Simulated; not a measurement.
**Single-point calculation, with input and output: Ta5N6**

Ta5N6 (22 atoms in the cell), computed with DFT, PBE, plane waves, PAW, no spin polarisation.

The structure was built on a prototype by a generator; it need not be a known phase. Figures and captions count atoms from 1; the log counts them from 0 in places.

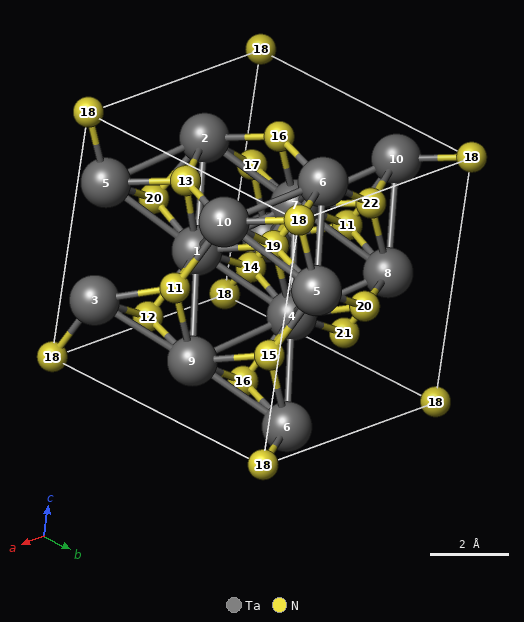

Figure 1. The structure as given in the input (ball-and-stick view of the cell of the calculation, seen at an oblique angle; atoms are numbered from 1 in the order of the input).

## The input
```yaml
crystal:
  lattice:
    - [-5.886152, -0.044199, -2.820614]
    - [2.957835, 5.123187, -2.772725]
    - [2.904524, -5.119249, -2.820055]
  atoms:
    - { symbol: Ta, position: [0.6548729236, 0.3218437184, 0.4908929083] }
    - { symbol: Ta, position: [0.4947423406, 0.1674269565, 0.8411863527] }
    - { symbol: Ta, position: [0.0222698849, 0.167455908, 0.3137579613] }
    - { symbol: Ta, position: [0.4798090453, 0.6568273021, 0.3272961091] }
    - { symbol: Ta, position: [0.8450545142, 0.0130659436, 0.6809320731] }
    - { symbol: Ta, position: [0.662894986, 0.8395667283, 0.001313691] }
    - { symbol: Ta, position: [0.3346331981, 0.4953018774, 0.6730962925] }
    - { symbol: Ta, position: [0.1708065177, 0.8314963845, 0.5009333162] }
    - { symbol: Ta, position: [0.8349658149, 0.5033230855, 0.1651288802] }
    - { symbol: Ta, position: [0.0087017086, 0.6779764314, 0.856191257] }
    - { symbol: "N", position: [0.999982644, 0.4979877423, 0.5046757979] }
    - { symbol: "N", position: [0.6890959615, 0.1736096289, 0.1646505115] }
    - { symbol: "N", position: [0.8127169794, 0.3401295255, 0.8249182399] }
    - { symbol: "N", position: [0.3412071432, 0.3453056823, 0.3529122209] }
    - { symbol: "N", position: [0.8311687538, 0.836771427, 0.3359994651] }
    - { symbol: "N", position: [0.5099526022, 0.5065430475, 0.0016418744] }
    - { symbol: "N", position: [0.1712540994, 0.161262258, 0.6470063759] }
    - { symbol: "N", position: [0.9829546187, 0.989473857, 0.994636707] }
    - { symbol: "N", position: [0.6687346311, 0.6673256157, 0.6672894771] }
    - { symbol: "N", position: [0.5110312023, 0.9946988824, 0.5231923013] }
    - { symbol: "N", position: [0.1569121457, 0.6675536774, 0.1789952209] }
    - { symbol: "N", position: [0.3344128909, 0.8283241023, 0.8259828927] }
basis:
  ecutwfc: 420
  ecutrho_ratio: 4
  xc_grid: 1
kpoints:
  mp_grid: { grid: [6, 6, 6] }
hamiltonian:
  xc: pbe
scf:
  occupations: { method: gaussian, width: 0.1 }
output:
  forces: true
  eigenvalues: true
  stress: true
```

Run on 4 threads of AMD EPYC (Zen 5), 32 GiB of memory available, shared host.

Launched with:
```bash
dft run input.yaml --threads 4 --pin off --max-ram 9216MiB --backend cpu --events-out ev --progress --plain --runs-dir out
```

## Log
```
Engine: dft, x86_64-unknown-linux-gnu
Pseudopotentials: kind: paw
Pseudopotential: Ta, paw, valence charge 13, recommended cutoff 420 eV (normal), Ta.paw
Pseudopotential: N, paw, valence charge 5, recommended cutoff 420 eV (normal), N.paw
Functional definition: PBE
  parameter kappa = 0.804
  parameter beta = 0.06672455060314922
  exchange = pbe_x(kappa = kappa, mu = beta*pi^2/3)
  correlation = pbe_c(beta = beta)
Crystal: 22 atoms, lattice volume = 253.259 Å³
Basis set: ecut = 420 eV, 4931 PW (Γ)
Bands: 117, of which v1, the nominal top of the filled ones, is band 95 counted from 1 (94 counted from 0)
Symmetry: 1 space group operations
Space group: P1 (ITA 1), of the structure as read, at distance tolerance 6.3e-5 Å
k-points: 112 of 216 (time reversal used)
Non-local potential: Ta, projectors of the file, l = 0: 3, l = 1: 2, l = 2: 2, l = 3: 1
Non-local potential: N, projectors of the file, l = 0: 2, l = 1: 2, l = 2: 1
PAW form: soft (Blöchl's): semilocal exchange-correlation on the pseudo side does not see the compensation charge
PAW one-centre angular grid: Ta, 590 points (default); XC on 64 Gauss nodes
PAW one-centre angular grid: N, 110 points (default); XC on 64 Gauss nodes
Initial density: superposition of atomic densities (neutral atoms: chi_scale 0, normalization atom), corrected by the library's trained network
Initial wavefunctions: pseudopotential atomic-orbital guess
Functional: x = pbe(κ = 0.804, μ = 0.2195149727645171), c = pbe(β = 0.06672455060314922)
SCF iter   1: F=—  HF=-103952.441449 eV  |F-HF|=—  |Δ(HF+E_count)|=         —  Δρ=1.17e-2  dr2=4.82e-1  ethr=1.77e-3  ⟨swp⟩=6.3  Hψ=52295  notcnv=0  defer=332
preconditioner: auto → LDOS  [metal: Δε(μ)=0.024 eV  Ē_g=9.479 eV  σ=0.100 eV  W_gap=0.13  n_scr=80 (ndim 8)  ℏωp=24.5 eV  f_vac=0.018  D(μ)=5.40/eV (n_scr^D=24)  β→1.0]
SCF iter   2: F=—  HF=-103952.405907 eV  |F-HF|=—  |Δ(HF+E_count)|=   3.55e-2  Δρ=5.46e-3  dr2=1.77e-1  ethr=2.54e-4  ⟨swp⟩=3.1  Hψ=23575  notcnv=0  defer=1813
SCF iter   3: F=—  HF=-103952.378856 eV  |F-HF|=—  |Δ(HF+E_count)|=   2.71e-2  Δρ=2.23e-3  dr2=3.29e-2  ethr=9.32e-5  ⟨swp⟩=2.0  Hψ=20361  notcnv=0  defer=1813
SCF iter   4: F=—  HF=-103952.374859 eV  |F-HF|=—  |Δ(HF+E_count)|=   4.00e-3  Δρ=1.18e-3  dr2=4.71e-3  ethr=1.73e-5  ⟨swp⟩=2.0  Hψ=17302  notcnv=0  defer=1813
SCF iter   5: F=—  HF=-103952.374073 eV  |F-HF|=—  |Δ(HF+E_count)|=   7.86e-4  Δρ=3.18e-4  dr2=3.02e-4  ethr=2.48e-6  ⟨swp⟩=2.0  Hψ=17465  notcnv=0  defer=1813
SCF iter   6: F=—  HF=-103952.374134 eV  |F-HF|=—  |Δ(HF+E_count)|=   6.06e-5  Δρ=1.03e-4  dr2=3.83e-5  ethr=1.59e-7  ⟨swp⟩=2.0  Hψ=17325  notcnv=0  defer=1813
SCF iter   7: F=—  HF=-103952.373967 eV  |F-HF|=—  |Δ(HF+E_count)|=   1.67e-4  Δρ=3.35e-5  dr2=3.27e-6  ethr=2.01e-8  ⟨swp⟩=2.0  Hψ=17978  notcnv=0  defer=1812
SCF iter   8: F=—  HF=-103952.373967 eV  |F-HF|=—  |Δ(HF+E_count)|=   4.00e-7  Δρ=1.22e-5  dr2=5.14e-7  ethr=1.72e-9  ⟨swp⟩=2.0  Hψ=20123  notcnv=0  defer=1812
SCF iter   9: F=—  HF=-103952.373967 eV  |F-HF|=—  |Δ(HF+E_count)|=   2.19e-8  Δρ=5.83e-6  dr2=1.06e-7  ethr=5.26e-11  ⟨swp⟩=14.6  Hψ=65645  notcnv=0
SCF iter  10: F=-103952.373967 eV  HF=-103952.373967 eV  |F-HF|=4.38e-9  |Δ(HF+E_count)|=   6.42e-9  Δρ=2.54e-6  dr2=1.53e-8  ethr=5.26e-11  ⟨swp⟩=4.2  Hψ=40822  notcnv=0
SCF 1 converged in 10 iterations: F = -103952.373967 eV  dr2 = 1.53e-8
  greatest PAW one-centre occupation: 0.999 electrons in one spin orbital (limit 2), on the Ta atom at site 5 (counted from 0), in its partial waves of l = 0
```

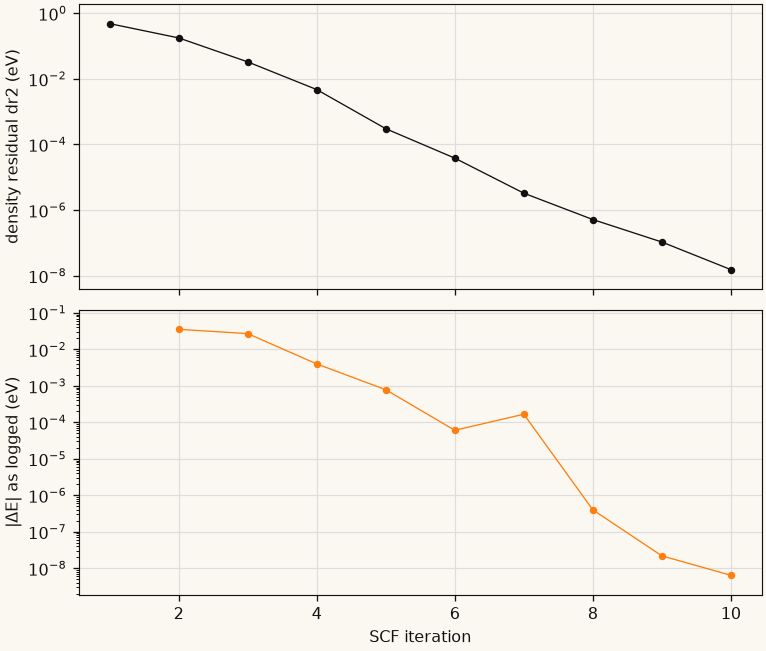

Figure 2. Convergence of the self-consistent field: density residual dr2 and size of the energy change against the SCF iteration. The residual falls at every step.

```
SCF converged after 10 iterations
Free energy (F): -103952.373967 eV
Harris-Foulkes:  -103952.373967 eV  (|F-HF|=4.38e-9)
Internal energy: -103952.344983 eV  (E = F + TS)
E sigma→0 (E₀):  -103952.359475 eV
Entropy (-TS):   -0.028984 eV (-1.317 meV/atom)
Fermi energy:    17.077454 eV
--- Per-component energies (eV) ---
  E_band       = -936.909242
  E_kinetic    = 5239.679294
  E_local      = -8617.351700  (includes V_loc(G=0)·N_el)
  E_nonlocal   = 690.222921
  E_hartree    = 3040.628086
  E_xc         = -2913.439925
  E_vxc        = -2967.829812  (∫ρ·V_xc dr)
  E_paw        = -85495.319453  (= ΣΔE_a)
  E_vpaw       = -1362.888956  (= ΣTr[D̂ρ^β])
  E_aug_tail   = 0.002683  (compensation charges beyond the density's cutoff)
  E_ewald      = -15896.766889
  E_smearing   = -0.028984  (= −TS)
  E_closure    = 0.000000  (closes the sum)
  Σ components = -103952.373967   (vs F -103952.373967, Δ=0.00e0)
--- Forces (eV/Å), atoms counted from 1 ---
  atom   1  Ta    -0.04256326    -0.21548582    -0.00793748
  atom   2  Ta     0.07645926    -0.04818383    -0.00117842
  atom   3  Ta     0.13146773    -0.07594901     0.00987129
  atom   4  Ta     0.06140336    -0.02533115     0.10381947
  atom   5  Ta     0.17170608     0.11546749     0.00688820
  atom   6  Ta     0.00520243    -0.06606599     0.10053652
  atom   7  Ta     0.05850788     0.02763491    -0.09833367
  atom   8  Ta     0.01177609     0.02708373    -0.07784202
  atom   9  Ta    -0.02055607    -0.02297465     0.07166184
  atom  10  Ta     0.05855931    -0.03104384    -0.10243918
  atom  11  N      0.01677624     0.02735550     0.00378395
  atom  12  N      0.03318709     0.15924067    -0.07235531
  atom  13  N     -0.02323064     0.01295267     0.05669086
  atom  14  N     -0.05500250     0.13108313    -0.03176367
  atom  15  N     -0.02041532    -0.02151250    -0.01036841
  atom  16  N     -0.07726967     0.09125316    -0.03841799
  atom  17  N     -0.12869348    -0.09995376     0.07655192
  atom  18  N     -0.14004706    -0.01766079     0.02427185
  atom  19  N      0.01606343     0.00372961     0.00031413
  atom  20  N     -0.01868535     0.01479260    -0.05524004
  atom  21  N     -0.00301241    -0.00646250     0.00142421
  atom  22  N     -0.11156653     0.02002449     0.04022123
  max |Σ_I F_I| component: 1.59e-4 eV/Å
--- Stress (GPa, compression-positive) ---
       -0.024657       0.193510       0.057361
        0.193510       0.216971       0.115801
        0.057361       0.115801      -0.619783
  P = ⅓ Tr σ = -0.1425 GPa (-1.425 kbar)
--- Band table (eV; the first three rows and the last of 112) ---
  k-point 0: bands = ["-51.5141", "-51.4144", "-51.3076", "-51.3033", "-51.0876", "-51.0682", "-51.0583", "-51.0458", "-51.0454", "-51.0219", "-18.3961", "-18.3176", "-18.3090", "-18.2810", "-18.2179", "-18.1358", "-18.0878", "-18.0628", "-18.0305", "-18.0248", "-17.9912", "-17.9176", "-17.9065", "-17.8823", "-17.8433", "-17.8166", "-17.7244", "-17.6996", "-17.6436", "-17.6082", "-17.5911", "-17.5865", "-17.5244", "-17.4842", "-17.4813", "-17.4193", "-17.3458", "-17.3245", "-17.3146", "-17.2623", "0.0727", "1.8673", "1.9632", "2.0839", "2.1066", "2.1491", "2.2619", "2.2814", "2.4642", "2.5927", "2.6098", "2.7829", "9.4161", "9.6995", "9.8955", "10.0813", "10.0949", "10.5237", "10.6220", "10.6401", "10.7602", "11.0116", "11.2499", "11.4585", "11.4657", "11.6141", "11.8521", "11.9207", "12.0802", "12.2873", "12.4786", "12.7955", "12.8300", "12.9054", "12.9149", "12.9993", "13.0017", "13.1832", "13.3362", "13.5640", "13.5982", "13.6973", "13.8759", "14.1519", "14.4396", "14.4542", "14.5802", "14.7140", "14.7346", "15.1557", "15.6995", "15.7673", "16.3945", "16.4787", "16.5717", "17.3452", "17.5649", "17.8940", "18.0760", "19.0152", "19.4554", "19.6253", "20.2479", "20.3249", "20.4736", "20.4802", "20.5611", "20.6624", "20.9758", "21.0546", "21.0777", "21.1568", "21.2087", "21.3315", "21.3585", "21.3939", "21.4711"]
  k-point 1: bands = ["-51.5141", "-51.4143", "-51.3073", "-51.3036", "-51.0881", "-51.0700", "-51.0571", "-51.0457", "-51.0442", "-51.0222", "-18.3869", "-18.3508", "-18.3023", "-18.2861", "-18.2717", "-18.1505", "-18.0798", "-18.0577", "-18.0388", "-17.9687", "-17.9270", "-17.9183", "-17.8964", "-17.8913", "-17.8325", "-17.8066", "-17.7248", "-17.7051", "-17.6475", "-17.6041", "-17.5901", "-17.5739", "-17.5246", "-17.4908", "-17.4723", "-17.4215", "-17.3540", "-17.3378", "-17.3280", "-17.2929", "0.1731", "1.7734", "1.8949", "1.9932", "2.1539", "2.1982", "2.2657", "2.3098", "2.4348", "2.5790", "2.6417", "2.7939", "9.4740", "9.7192", "9.8982", "9.9914", "10.2101", "10.3626", "10.4608", "10.6956", "10.8856", "11.0405", "11.1492", "11.3416", "11.5542", "11.6806", "11.8068", "12.0189", "12.1463", "12.3856", "12.4981", "12.6161", "12.8249", "12.9190", "12.9394", "13.0390", "13.1593", "13.2005", "13.3333", "13.5611", "13.5801", "13.7550", "13.7891", "14.0845", "14.2350", "14.4166", "14.5476", "14.6715", "14.9815", "15.1689", "15.7846", "15.9543", "16.3228", "16.4827", "16.5734", "17.2323", "17.6621", "17.8668", "18.1088", "18.9757", "19.3310", "19.7061", "19.9653", "20.3323", "20.4250", "20.5060", "20.5734", "20.7248", "20.7731", "20.9351", "21.0360", "21.0858", "21.1314", "21.2426", "21.3351", "21.4832", "21.5490"]
  k-point 2: bands = ["-51.5140", "-51.4142", "-51.3065", "-51.3043", "-51.0893", "-51.0726", "-51.0557", "-51.0457", "-51.0415", "-51.0229", "-18.4122", "-18.3669", "-18.3523", "-18.2671", "-18.2538", "-18.1801", "-18.1095", "-18.0673", "-18.0335", "-17.9657", "-17.9295", "-17.9004", "-17.8301", "-17.8070", "-17.7896", "-17.7486", "-17.7275", "-17.7108", "-17.6554", "-17.6048", "-17.5797", "-17.5486", "-17.5260", "-17.4962", "-17.4617", "-17.4384", "-17.4184", "-17.3762", "-17.3508", "-17.3295", "0.4467", "1.4179", "1.8668", "1.9629", "2.1571", "2.2271", "2.2861", "2.3118", "2.4169", "2.5801", "2.6794", "2.8125", "9.6433", "9.8046", "9.9164", "9.9931", "10.1235", "10.1848", "10.4884", "10.5832", "10.7338", "10.8196", "11.0259", "11.2600", "11.7168", "11.9757", "12.0615", "12.1859", "12.2631", "12.3534", "12.5414", "12.7702", "12.8743", "12.8975", "12.9468", "13.0521", "13.1547", "13.2459", "13.3304", "13.4068", "13.5824", "13.6892", "13.8176", "13.9420", "14.0745", "14.1640", "14.4181", "14.6107", "15.3102", "15.5368", "15.8795", "16.1797", "16.2376", "16.4438", "16.5837", "17.0208", "17.7047", "17.8796", "18.2102", "18.9189", "19.2691", "19.6573", "19.8609", "20.1683", "20.2537", "20.2838", "20.4765", "20.5406", "20.6928", "20.7439", "20.9459", "20.9965", "21.1151", "21.2244", "21.3885", "21.4514", "21.5708"]
  k-point 111: bands = ["-51.5139", "-51.4139", "-51.3059", "-51.3045", "-51.0920", "-51.0716", "-51.0637", "-51.0429", "-51.0292", "-51.0291", "-18.4861", "-18.3448", "-18.2918", "-18.2207", "-18.2125", "-18.1456", "-18.0739", "-18.0658", "-18.0653", "-17.9560", "-17.9322", "-17.9261", "-17.8825", "-17.8782", "-17.7879", "-17.7415", "-17.6942", "-17.6732", "-17.6497", "-17.6103", "-17.5750", "-17.5642", "-17.5514", "-17.5169", "-17.5012", "-17.4616", "-17.4473", "-17.3910", "-17.3088", "-17.2915", "1.3917", "1.4491", "1.4783", "1.5579", "1.9205", "2.0390", "2.2296", "2.2693", "2.3733", "2.6083", "2.8091", "2.8845", "8.7560", "10.2494", "10.3488", "10.3841", "10.8197", "10.8334", "11.0170", "11.0981", "11.1517", "11.1859", "11.3210", "11.4287", "11.6344", "11.6365", "11.7470", "11.8034", "11.9175", "12.0041", "12.1075", "12.1962", "12.2579", "12.4167", "12.4291", "12.4978", "12.6382", "12.9953", "13.1088", "13.3308", "13.4867", "13.5362", "13.8167", "13.8376", "13.9509", "14.3192", "14.5997", "14.6324", "15.9534", "16.0366", "16.0969", "16.1095", "16.8929", "17.2051", "17.2109", "17.4050", "18.0724", "18.1850", "18.4514", "18.4679", "19.1064", "19.4459", "19.5055", "19.6809", "19.8248", "19.9277", "20.0654", "20.5344", "20.6438", "20.8014", "20.8574", "20.8661", "21.0312", "21.0820", "21.2852", "21.3578", "21.4154"]
```

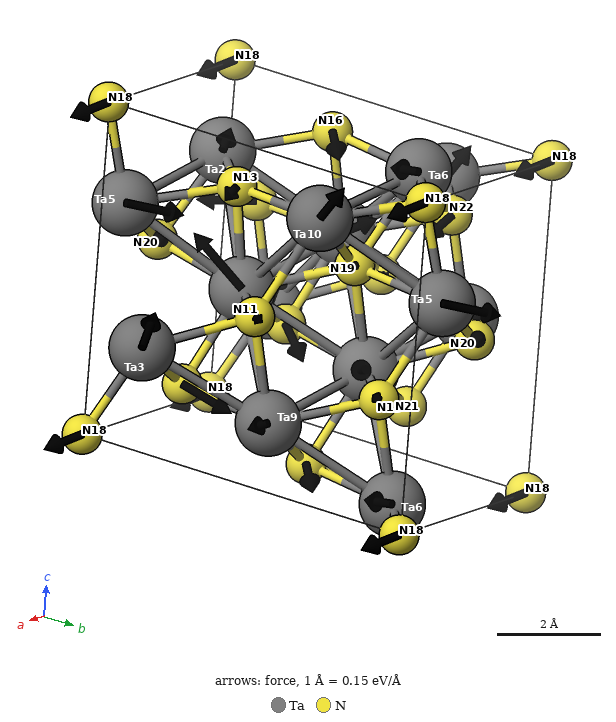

Figure 3. Forces on the atoms as black arrows (ball-and-stick view of the cell of the calculation, seen slightly off an axis; atoms are numbered from 1 in the order of the input); the smallest are left out. The largest act on Ta1 (0.22 eV/Å); Ta5 (0.21 eV/Å); N12, N17 (0.18 eV/Å); Ta3 (0.15 eV/Å), among others. The geometry is not a stationary point of this energy.

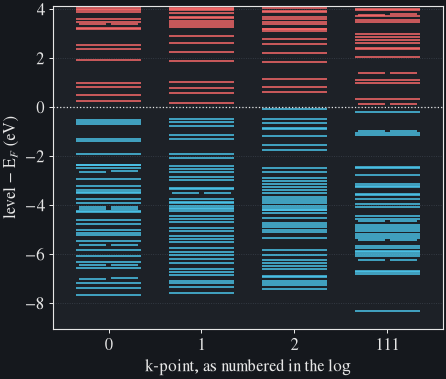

Figure 4. Kohn–Sham levels near the Fermi level (dotted) at the few k-points that the log prints; levels within 0.02 eV of each other stand side by side. The system is metallic on the full mesh.

## Key numbers

```json
{"quantity": "outcome", "value": "converged"}
{"quantity": "space group (tolerance 0.01 Å)", "value": "C2 (5)"}
{"quantity": "electrons treated", "value": "190"}
{"quantity": "free energy", "value": "−103952.3740 eV"}
{"quantity": "Fermi energy", "value": "17.077 eV"}
{"quantity": "gap on the k-point mesh", "value": "none (metallic)"}
{"quantity": "pressure", "value": "−0.14 GPa"}
{"quantity": "largest force (length of the vector)", "value": "0.220 eV/Å"}
{"quantity": "wall time", "value": "34 s (CPU time 2.3 min)"}
{"quantity": "peak memory", "value": "2.5 GiB"}
```

## Notes

Settings chosen away from the usual ones: basis.ecutrho_ratio set to 4; basis.xc_grid set to 1. Spin–orbit coupling is left out, which matters for Ta.
